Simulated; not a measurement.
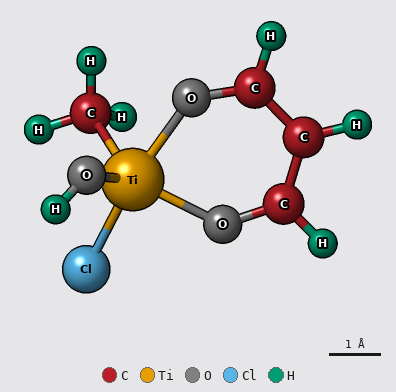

C4H7ClO3Ti, before the relaxation. Style: ball-and-stick. Shown at a tilt.

The start comes from PBE-D4/def2-SVP.

All numbers below come from RKS PBE0-D4/def2-TZVP.

The input:
```yaml
crystal:
  periodic: [false, false, false]
  atoms:
    - {symbol: C, position_ang: [1.205751, -1.437390, -1.382431]}
    - {symbol: Ti, position_ang: [1.084108, 0.300903, -0.219400]}
    - {symbol: O, position_ang: [2.333574, 0.256179, 1.048565]}
    - {symbol: Cl, position_ang: [2.071452, 1.548462, -1.804501]}
    - {symbol: O, position_ang: [-0.431024, 1.614773, -0.146464]}
    - {symbol: C, position_ang: [-1.640742, 1.573900, 0.274514]}
    - {symbol: C, position_ang: [-2.242942, 0.472552, 0.897042]}
    - {symbol: C, position_ang: [-1.477135, -0.677994, 1.169005]}
    - {symbol: O, position_ang: [-0.262829, -0.839084, 0.823625]}
    - {symbol: H, position_ang: [2.184720, -1.451496, -1.900359]}
    - {symbol: H, position_ang: [1.069204, -2.340925, -0.758228]}
    - {symbol: H, position_ang: [0.390030, -1.365673, -2.135037]}
    - {symbol: H, position_ang: [3.148870, 0.790302, 1.056737]}
    - {symbol: H, position_ang: [-2.229483, 2.509928, 0.139431]}
    - {symbol: H, position_ang: [-3.285817, 0.533857, 1.234488]}
    - {symbol: H, position_ang: [-1.940738, -1.510994, 1.747412]}
basis:
  gaussian: {orbitals: def2-TZVP}
hamiltonian: {xc: pbe0, dispersion: d4}
relax: {f_tol: 0.005, max_steps: 150}
```

Run as
```bash
dft run in.yaml --threads 4 --pin off --events-out ev --progress --plain --max-ram 66560MiB --backend cuda --devices 0, --max-vram 37GiB
```

Predict the outcome.

After 12 geometry steps the energy has fallen by 0.079 eV. Largest force component: 0.92 eV/Å at the start, 0.002 eV/Å at the end. The atom that moves furthest after the best rigid fit is H14 (0.13 Å). By element the largest moves are H 0.13 Å, O 0.08 Å, Cl 0.08 Å, C 0.07 Å, Ti 0.01 Å. Some distances before and after: Ti2–C7 3.514 → 3.479 Å, C1–Ti2 2.095 → 2.072 Å, Ti2–O5 2.007 → 1.985 Å, C6–C7 1.401 → 1.382 Å. Bond angles that change, for instance: C1–Ti2–O5 127.4° → 124.5°, Cl4–Ti2–O9 163.1° → 165.9°, O3–Ti2–O5 121.4° → 123.7°. The run took about 40 s of wall time on a shared GPU.

Final geometry:

```xyz
16

C     1.1832   -1.3959   -1.3894
Ti    1.0733    0.3082   -0.2165
O     2.3026    0.2376    1.0725
Cl    2.1108    1.5827   -1.7475
O    -0.4584    1.5713   -0.2096
C    -1.6487    1.5310    0.2252
C    -2.2162    0.4696    0.9046
C    -1.4469   -0.6539    1.1996
O    -0.2518   -0.8199    0.8501
H     2.1278   -1.4074   -1.9343
H     1.0752   -2.2895   -0.7746
H     0.3539   -1.3324   -2.1035
H     3.1557    0.6769    1.0879
H    -2.2480    2.4293    0.0436
H    -3.2396    0.5301    1.2449
H    -1.8960   -1.4605    1.7912
```

After the run, drawn alike:

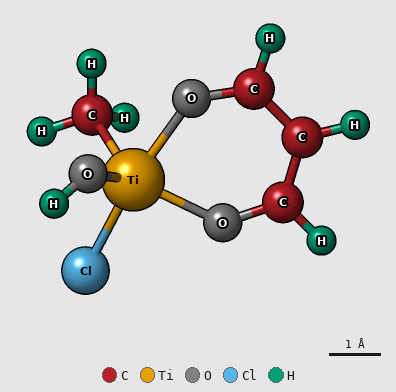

Hardware used: one NVIDIA H100 GPU, with 4 threads of AMD EPYC 7R13. The host and GPU were shared, and the program was a development build.
